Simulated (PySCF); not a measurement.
# CaCl (calcium monochloride): UHFLYP/pc-2

What is the solvation energy at fixed shape (SMD, water) of CaCl (calcium monochloride) at UHFLYP/pc-2? 

The results are computed with PySCF 2.14.0.

7 further runs of the same task are left out: 7 set aside as unsound or not needed.

## (1) Starting point

The species is CaCl (2 atoms), meant as a doublet with charge 0. SMILES: `[Cl][Ca]`. The shape comes from GFN2-xTB, which is rough for such elements, and wasn't checked as a minimum.

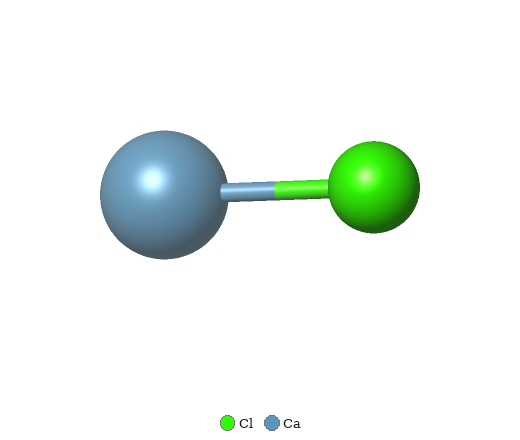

Viewed from a chosen angle; chlorine green, calcium blue.

## (2) A single-point energy at UHFLYP/pc-2

Contents of run.py:

```python
from pyscf import gto, dft

system = gto.M(
    atom=[
    ('Cl', (0.000000, 0.000000, 0.000000)),
    ('Ca', (0.000000, 0.000000, 2.364380)),
],
    basis='pc-2',
    spin=1,
    charge=0,
    max_memory=1860,
    verbose=4,
)

myscf = dft.UKS(system)
myscf.xc = 'hflyp'
myscf = myscf.newton()
myscf.kernel()

e_tot = myscf.e_tot
print('E(%s) = %.9f' % ('HFLYP', e_tot))
myscf.analyze()
```

The run is started by

```sh
$ OMP_NUM_THREADS=1 python run.py
```

Log:

```text
PySCF version 2.14.0

[INPUT] num. atoms = 2
[INPUT] num. electrons = 37
[INPUT] charge = 0
[INPUT] spin (= nelec alpha-beta = 2S) = 1
[INPUT] symmetry False subgroup None
[INPUT] Mole.unit = angstrom
[INPUT] Symbol           X                Y                Z      unit          X                Y                Z       unit  Magmom
[INPUT]  1 Cl     0.000000000000   0.000000000000   0.000000000000 AA    0.000000000000   0.000000000000   0.000000000000 Bohr   0.0
[INPUT]  2 Ca     0.000000000000   0.000000000000   2.364380000000 AA    0.000000000000   0.000000000000   4.468030654399 Bohr   0.0

nuclear repulsion = 76.09616546951
number of shells = 7
number of NR pGTOs = 134
number of NR cGTOs = 67
basis = pc-2
ecp = {}

[... 58 lines left out ...]
converged SCF energy = -1137.89243739324  <S^2> = 0.75028461  2S+1 = 2.0002846
[... 3 lines left out ...]
Nuclear Repulsion Energy =              76.096165469509984
[... 1 line left out ...]
Two-electron Energy =                  502.148673268766288
[... 1 line left out ...]
DFT Exchange-Correlation Energy =      -64.500228830493811
[... 4 lines left out ...]
MO #2   energy= -104.748544974332  | -104.748167510226  occ= 1 | 1
[... 2 lines left out ...]
MO #67  energy= 24.7285884583446   | 24.7288975013797   occ= 0 | 0
[... 85 lines left out ...]
Dipole moment(X, Y, Z, Debye):  0.00000, -0.00000,  4.22872
```

Run time: 5.7 s. Hardware: 1 thread of Intel Xeon 6975P-C (Granite Rapids), shared host; peak memory 0.27 GiB.

## (3) The energy at UHFLYP/pc-2 (SMD water)

Contents of calc.py:

```python
from pyscf import gto, dft, solvent

system = gto.M(
    atom=[
    ('Cl', (0.000000, 0.000000, 0.000000)),
    ('Ca', (0.000000, 0.000000, 2.364380)),
],
    basis='pc-2',
    spin=1,
    max_memory=1860,
    verbose=4,
)

myscf = dft.UKS(system, xc='hflyp')
myscf = myscf.SMD()
myscf.with_solvent.solvent = 'water'
myscf = myscf.newton()
myscf.kernel()

energy = myscf.e_tot
print('E = %.10f Eh' % energy)
dip = myscf.dip_moment()
pop, q = myscf.mulliken_pop()
```

The run is started by

```sh
$ OMP_NUM_THREADS=1 python calc.py
```

Log:

```text
PySCF version 2.14.0

[INPUT] num. atoms = 2
[INPUT] num. electrons = 37
[INPUT] charge = 0
[INPUT] spin (= nelec alpha-beta = 2S) = 1
[INPUT] symmetry False subgroup None
[INPUT] Mole.unit = angstrom
[INPUT] Symbol           X                Y                Z      unit          X                Y                Z       unit  Magmom
[INPUT]  1 Cl     0.000000000000   0.000000000000   0.000000000000 AA    0.000000000000   0.000000000000   0.000000000000 Bohr   0.0
[INPUT]  2 Ca     0.000000000000   0.000000000000   2.364380000000 AA    0.000000000000   0.000000000000   4.468030654399 Bohr   0.0

nuclear repulsion = 76.09616546951
number of shells = 7
number of NR pGTOs = 134
number of NR cGTOs = 67
basis = pc-2
ecp = {}

[... 66 lines left out ...]
WARN: HOMO -0.13967041963161 >= LUMO -0.139670419631607
[... 10 lines left out ...]
Solvent Energy = -0.0276771320486601
[... 9 lines left out ...]
Solvent Energy = -0.0271584140458642
[... 9 lines left out ...]
Solvent Energy = -0.0269619226296887
[... 9 lines left out ...]
Solvent Energy = -0.0268874472796067
[... 9 lines left out ...]
Solvent Energy = -0.0268518975830944
[... 7 lines left out ...]
Solvent Energy = -0.0268438478164604
[... 7 lines left out ...]
Solvent Energy = -0.0268404574254676
[... 5 lines left out ...]
Dipole moment(X, Y, Z, Debye):  0.00000, -0.00000,  5.75301
[... 8 lines left out ...]
charge of  1Ca =      0.75037  (    10.12276      9.12687 )
```

It took 24 s on 1 thread of Intel Xeon 6975P-C (Granite Rapids), shared host; peak memory 0.34 GiB.

## (4) What came out

At UHFLYP/pc-2:

```
                                        quantity           value
                         gas phase: total energy  -1137.89244 Eh
                        gas phase: dipole moment          4.23 D
   gas phase: HOMO energy (highest over α and β)        -6.15 eV
    gas phase: LUMO energy (lowest over α and β)        -1.01 eV
                                 gas phase: ⟨S²⟩           0.750
                        SMD, water: total energy  -1137.91464 Eh
                       SMD, water: dipole moment          5.75 D
  SMD, water: HOMO energy (highest over α and β)        -4.73 eV
   SMD, water: LUMO energy (lowest over α and β)         0.11 eV
          SMD, water: solvent term in the energy    -70.5 kJ/mol
                                SMD, water: ⟨S²⟩           0.750
energy change from gas to solvent at fixed shape       -0.604 eV
```

What this shows: The solvent model (SMD, water) lowers the energy by 0.60 eV (−58.3 kJ/mol) at the same shape.
